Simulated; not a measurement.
**Single-point calculation of Tl₂HgGeSe₄**

Tl₂HgGeSe₄ (8 atoms in the cell), computed with DFT PBE, scalar-relativistic, plane waves, PAW, no spin polarisation.

The structure was built on a prototype by a generator; it need not be a known phase. Figures and captions count atoms from 1; the log counts them from 0 in places.

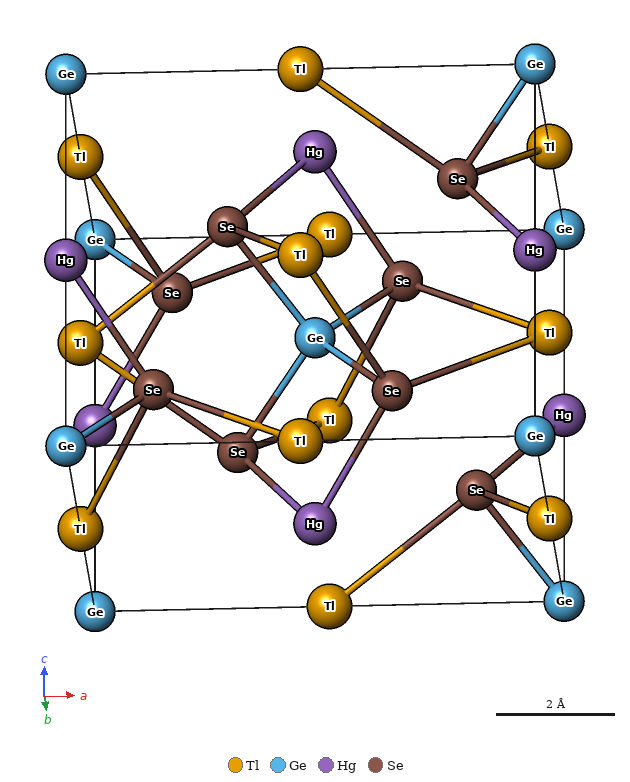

Figure 1. The structure (ball-and-stick view of the cell 2 times as large as that of the calculation, set on its symmetry axes, seen at an oblique angle).

Input file:
```yaml
crystal:
  lattice:
    - [-3.9992, 3.9992, 3.38225]
    - [3.9992, -3.9992, 3.38225]
    - [3.9992, 3.9992, -3.38225]
  atoms:
    - { symbol: Tl, position: [0.5, 0.0, 0.5] }
    - { symbol: Tl, position: [0.0, 0.5, 0.5] }
    - { symbol: Ge, position: [0.0, 0.0, 0.0] }
    - { symbol: Hg, position: [0.5, 0.5, 0.0] }
    - { symbol: Se, position: [0.40113, 0.40113, 0.35148] }
    - { symbol: Se, position: [0.59887, 0.95035, 0.0] }
    - { symbol: Se, position: [0.04965, 0.04965, 0.64852] }
    - { symbol: Se, position: [0.95035, 0.59887, 0.0] }
basis:
  ecutwfc: 420
kpoints:
  mp_grid: { grid: [4, 4, 4] }
hamiltonian:
  xc: pbe
scf:
  occupations: { method: gaussian, width: 0.1 }
output:
  forces: true
  stress: true
  eigenvalues: true
```

Machine: 4 threads of Intel Xeon (Sapphire Rapids), 64 GiB of memory available, shared host.

Launch command:
```bash
dft run input.yaml --threads 4 --pin off --max-ram 10240MiB --backend cpu --events-out ev --progress --plain --runs-dir out
```

The program's output:
```
Engine: dft, x86_64-unknown-linux-gnu
Pseudopotentials: kind: paw
Pseudopotential: Tl, paw, valence charge 13, recommended cutoff 420 eV (normal), Tl.paw
Pseudopotential: Ge, paw, valence charge 14, recommended cutoff 420 eV (normal), Ge.paw
Pseudopotential: Hg, paw, valence charge 20, recommended cutoff 420 eV (normal), Hg.paw
Pseudopotential: Se, paw, valence charge 16, recommended cutoff 420 eV (normal), Se.paw
Functional definition: PBE
  parameter kappa = 0.804
  parameter beta = 0.06672455060314922
  exchange = pbe_x(kappa = kappa, mu = beta*pi^2/3)
  correlation = pbe_c(beta = beta)
Crystal: 8 atoms, lattice volume = 216.377 Å³
Basis set: ecut = 420 eV, 4207 PW (Γ), exchange–correlation on 90×90×90 points (8 copies of the dense FFT grid, shifted against one another)
Bands: 75, of which v1, the nominal top of the filled ones, is band 62 counted from 1 (61 counted from 0)
Symmetry: 8 space group operations
Space group: I-42m (ITA 121), of the structure as read, at distance tolerance 6.0e-5 Å
k-points: 13 of 64 (time reversal used)
Non-local potential: Tl, projectors of the file, l = 0: 2, l = 1: 2, l = 2: 2, l = 3: 1
Non-local potential: Ge, projectors of the file, l = 0: 2, l = 1: 2, l = 2: 3, l = 3: 1
Non-local potential: Hg, projectors of the file, l = 0: 3, l = 1: 2, l = 2: 2, l = 3: 1
Non-local potential: Se, projectors of the file, l = 0: 2, l = 1: 2, l = 2: 3, l = 3: 1
PAW form: soft (Blöchl's): semilocal exchange-correlation on the pseudo side does not see the compensation charge
PAW one-centre angular grid: Tl, 590 points (default); XC on 64 Gauss nodes
PAW one-centre angular grid: Ge, 590 points (default); XC on 64 Gauss nodes
PAW one-centre angular grid: Hg, 590 points (default); XC on 64 Gauss nodes
PAW one-centre angular grid: Se, 590 points (default); XC on 64 Gauss nodes
Initial density: superposition of atomic densities (neutral atoms: chi_scale 0, normalization atom), corrected by the library's trained network
Initial wavefunctions: pseudopotential atomic-orbital guess
Functional: x = pbe(κ = 0.804, μ = 0.2195149727645171), c = pbe(β = 0.06672455060314922)
SCF iter   1: F=—  HF=-62875.433248 eV  |F-HF|=—  |Δ(HF+E_count)|=         —  Δρ=9.97e-4  dr2=1.80e-3  ethr=1.77e-3  ⟨swp⟩=5.8  Hψ=3378  notcnv=0  defer=7
preconditioner: auto → Resta (q_TF=auto, 2.487 Å⁻¹)  ε∞=4.4  [insulator: Δε(μ)=0.475 eV  Ē_g=11.045 eV  σ=0.100 eV  W_gap=1.00  n_scr=62 (ndim 8)  ℏωp=20.5 eV  f_vac=0.004  D(μ)=0.00/eV (n_scr^D=0)  ε∞_Penn≈4.4]
SCF iter   2: F=—  HF=-62875.435915 eV  |F-HF|=—  |Δ(HF+E_count)|=   2.67e-3  Δρ=5.68e-4  dr2=5.96e-4  ethr=1.45e-6  ⟨swp⟩=2.3  Hψ=1727  notcnv=0  defer=9
SCF iter   3: F=—  HF=-62875.436269 eV  |F-HF|=—  |Δ(HF+E_count)|=   3.54e-4  Δρ=1.32e-4  dr2=5.84e-5  ethr=4.80e-7  ⟨swp⟩=2.0  Hψ=1331  notcnv=0
automatic band count: iteration 3 solves 72 bands in place of 75: the levels show a gap, and the empty bands left out lie too high to hold charge; the band table lists the bands solved (type scf.n_extra_bands for more)
SCF iter   4: F=—  HF=-62875.436217 eV  |F-HF|=—  |Δ(HF+E_count)|=   5.19e-5  Δρ=5.52e-5  dr2=8.43e-6  ethr=4.71e-8  ⟨swp⟩=2.0  Hψ=1656  notcnv=0
SCF iter   5: F=—  HF=-62875.436218 eV  |F-HF|=—  |Δ(HF+E_count)|=   3.41e-7  Δρ=2.69e-5  dr2=2.09e-6  ethr=6.80e-9  ⟨swp⟩=2.0  Hψ=1393  notcnv=0
SCF iter   6: F=—  HF=-62875.436218 eV  |F-HF|=—  |Δ(HF+E_count)|=   2.84e-7  Δρ=6.57e-6  dr2=1.03e-7  ethr=1.69e-9  ⟨swp⟩=2.0  Hψ=1396  notcnv=0
SCF iter   7: F=-62875.436218 eV  HF=-62875.436218 eV  |F-HF|=6.46e-9  |Δ(HF+E_count)|=   5.62e-9  Δρ=2.82e-6  dr2=1.89e-8  ethr=8.06e-11  ⟨swp⟩=7.1  Hψ=3403  notcnv=0
SCF 1 converged in 7 iterations: F = -62875.436218 eV  dr2 = 1.89e-8
  greatest PAW one-centre occupation: 1.000 electrons in one spin orbital (limit 2), on the Hg atom at site 3 (counted from 0), in its partial waves of l = 0
```

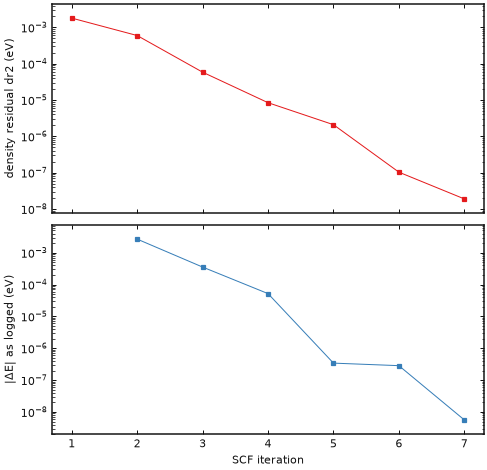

Figure 2. Convergence of the self-consistent field: density residual dr2 and size of the energy change against the SCF iteration. The residual falls at every step.

```
SCF converged after 7 iterations
Free energy (F): -62875.436218 eV
Harris-Foulkes:  -62875.436218 eV  (|F-HF|=6.46e-9)
Internal energy: -62875.436207 eV  (E = F + TS)
E sigma→0 (E₀):  -62875.436213 eV
Entropy (-TS):   -0.000010 eV (-0.001 meV/atom)
Fermi energy:    8.749372 eV
--- Per-component energies (eV) ---
  E_band       = -2181.787004
  E_kinetic    = 1848.140707
  E_local      = -17613.040961  (includes V_loc(G=0)·N_el)
  E_nonlocal   = -1254.963855
  E_hartree    = 8129.111547
  E_xc         = -1172.865795
  E_vxc        = -1001.316143  (∫ρ·V_xc dr)
  E_paw        = -39934.836540  (= ΣΔE_a)
  E_vpaw       = -418.837936  (= ΣTr[D̂ρ^β])
  E_aug_tail   = -0.001052  (compensation charges beyond the density's cutoff)
  E_ewald      = -12876.980260
  E_smearing   = -0.000010  (= −TS)
  E_closure    = 0.000000  (closes the sum)
  Σ components = -62875.436218   (vs F -62875.436218, Δ=0.00e0)
--- Forces (eV/Å), atoms counted from 1 ---
  atom   1  Tl     0.00000000     0.00000000    -0.00000000
  atom   2  Tl    -0.00000000    -0.00000000     0.00000000
  atom   3  Ge     0.00000000    -0.00000000     0.00000000
  atom   4  Hg     0.00000000     0.00000000     0.00000000
  atom   5  Se    -0.44578629    -0.44578629    -0.44098947
  atom   6  Se    -0.44578629     0.44578629     0.44098947
  atom   7  Se     0.44578629     0.44578629    -0.44098947
  atom   8  Se     0.44578629    -0.44578629     0.44098947
  max |Σ_I F_I| component: 1.11e-16 eV/Å
--- Stress (GPa, compression-positive) ---
        0.166183       0.000000       0.000000
        0.000000       0.166183       0.000000
        0.000000      -0.000000       0.442094
  P = ⅓ Tr σ = 0.2582 GPa (2.582 kbar)
--- Band table (eV; the first three rows and the last of 13) ---
  k-point 0: bands = ["-106.0533", "-54.5443", "-54.5143", "-54.5143", "-39.0329", "-39.0329", "-39.0328", "-39.0327", "-39.0170", "-39.0169", "-39.0167", "-39.0167", "-38.9577", "-38.9576", "-38.9576", "-38.9575", "-38.8810", "-38.8810", "-38.8810", "-38.8809", "-38.8743", "-38.8743", "-38.8741", "-38.8741", "-16.8174", "-16.8174", "-16.8087", "-16.8032", "-16.7914", "-5.2497", "-4.1443", "-3.9570", "-3.9570", "-2.7052", "-2.3723", "-2.3723", "-2.3416", "-2.3116", "-2.3006", "-2.2406", "-2.2406", "-2.2382", "-2.1340", "0.3154", "1.8388", "1.8388", "1.9867", "1.9952", "2.0621", "2.9946", "4.0099", "4.3238", "4.3238", "4.3525", "4.4525", "5.2239", "5.2239", "5.4301", "7.0795", "7.0795", "7.4031", "7.4973", "9.8227", "10.5180", "11.5198", "11.9877", "11.9877", "12.9868", "13.2400", "13.2400", "13.8838", "13.8838"]
  k-point 1: bands = ["-106.0533", "-54.5443", "-54.5143", "-54.5143", "-39.0329", "-39.0329", "-39.0328", "-39.0327", "-39.0170", "-39.0169", "-39.0168", "-39.0167", "-38.9577", "-38.9576", "-38.9576", "-38.9575", "-38.8810", "-38.8810", "-38.8810", "-38.8809", "-38.8743", "-38.8743", "-38.8742", "-38.8741", "-16.8174", "-16.8174", "-16.8087", "-16.8032", "-16.7914", "-5.1346", "-4.1794", "-4.0487", "-3.9357", "-2.7047", "-2.4441", "-2.3825", "-2.3178", "-2.3078", "-2.2987", "-2.2658", "-2.2407", "-2.2395", "-2.1358", "0.3522", "1.7245", "1.8328", "1.9532", "1.9774", "2.0527", "2.6321", "3.7985", "3.8580", "4.2127", "4.7133", "4.8494", "5.7781", "5.9365", "6.2016", "6.5405", "7.2655", "7.5734", "7.6787", "9.5588", "9.9974", "10.7236", "11.7841", "12.1653", "12.3419", "12.4395", "13.0601", "13.8017", "13.8430"]
  k-point 2: bands = ["-106.0533", "-54.5443", "-54.5143", "-54.5143", "-39.0330", "-39.0329", "-39.0327", "-39.0327", "-39.0170", "-39.0169", "-39.0168", "-39.0167", "-38.9577", "-38.9576", "-38.9576", "-38.9575", "-38.8810", "-38.8810", "-38.8810", "-38.8809", "-38.8743", "-38.8743", "-38.8742", "-38.8741", "-16.8174", "-16.8174", "-16.8087", "-16.8032", "-16.7914", "-4.9768", "-4.2972", "-4.1042", "-3.9133", "-2.7041", "-2.4939", "-2.3846", "-2.3180", "-2.3110", "-2.2953", "-2.2896", "-2.2410", "-2.2408", "-2.1380", "0.4366", "1.5234", "1.8300", "1.9037", "1.9643", "2.0507", "2.4371", "3.5328", "3.5671", "4.4880", "4.9784", "5.5679", "5.6585", "6.3416", "6.6493", "7.1321", "7.3686", "7.4036", "7.7472", "9.2713", "10.0079", "10.0147", "11.2190", "11.3306", "11.4913", "12.9371", "13.0406", "13.5579", "13.8464"]
  k-point 12: bands = ["-106.0533", "-54.5443", "-54.5143", "-54.5143", "-39.0330", "-39.0329", "-39.0327", "-39.0327", "-39.0169", "-39.0169", "-39.0168", "-39.0168", "-38.9576", "-38.9576", "-38.9576", "-38.9576", "-38.8810", "-38.8810", "-38.8810", "-38.8809", "-38.8743", "-38.8743", "-38.8742", "-38.8742", "-16.8174", "-16.8174", "-16.8086", "-16.8032", "-16.7915", "-4.7342", "-4.2119", "-4.2119", "-4.0733", "-2.7035", "-2.4851", "-2.4851", "-2.3428", "-2.3168", "-2.3014", "-2.2888", "-2.2422", "-2.2422", "-2.1440", "0.4035", "1.3215", "1.7075", "1.7075", "1.8574", "2.0392", "2.2892", "2.6248", "5.0133", "5.2725", "5.4891", "5.4891", "6.3385", "6.3385", "6.3470", "7.4656", "7.4656", "7.5074", "8.5219", "8.9964", "9.3870", "10.8801", "10.8801", "11.3967", "11.5981", "11.5981", "11.8389", "12.4146", "12.4146"]
```

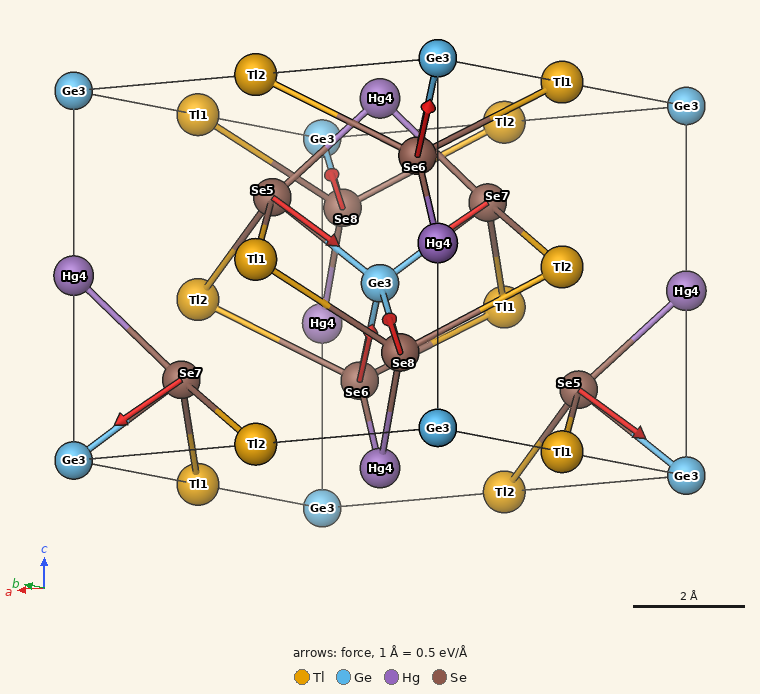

Figure 3. Forces on the atoms as red arrows (ball-and-stick view of the cell 2 times as large as that of the calculation, set on its symmetry axes, seen at an oblique angle; atoms are numbered from 1 in the order of the input). The largest act on all 4 Se atoms (0.77 eV/Å). The geometry is not a stationary point of this energy.

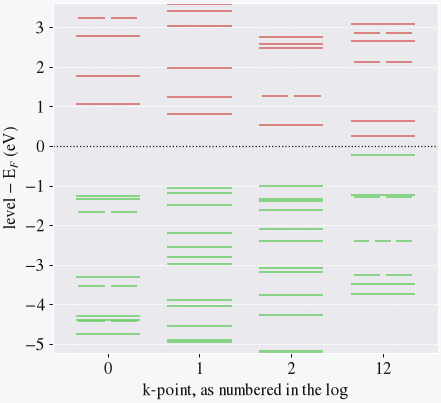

Figure 4. Kohn–Sham levels near the Fermi level (dotted) at the few k-points that the log prints; levels within 0.02 eV of each other stand side by side. Among these points the highest filled and lowest empty levels are 0.47 eV apart, which is the gap on the mesh.

Key numbers:

- outcome: converged
- space group (tolerance 0.01 Å): I-42m (121)
- electrons treated: 124
- free energy: −62875.4362 eV
- Fermi energy: 8.749 eV
- gap on the k-point mesh: 0.47 eV
- pressure: 0.26 GPa
- largest force (length of the vector): 0.769 eV/Å
- wall time: 3.5 s (CPU time 12 s)
- peak memory: 0.8 GiB

Notes:

Spin–orbit coupling is left out, which matters for Hg and Tl.
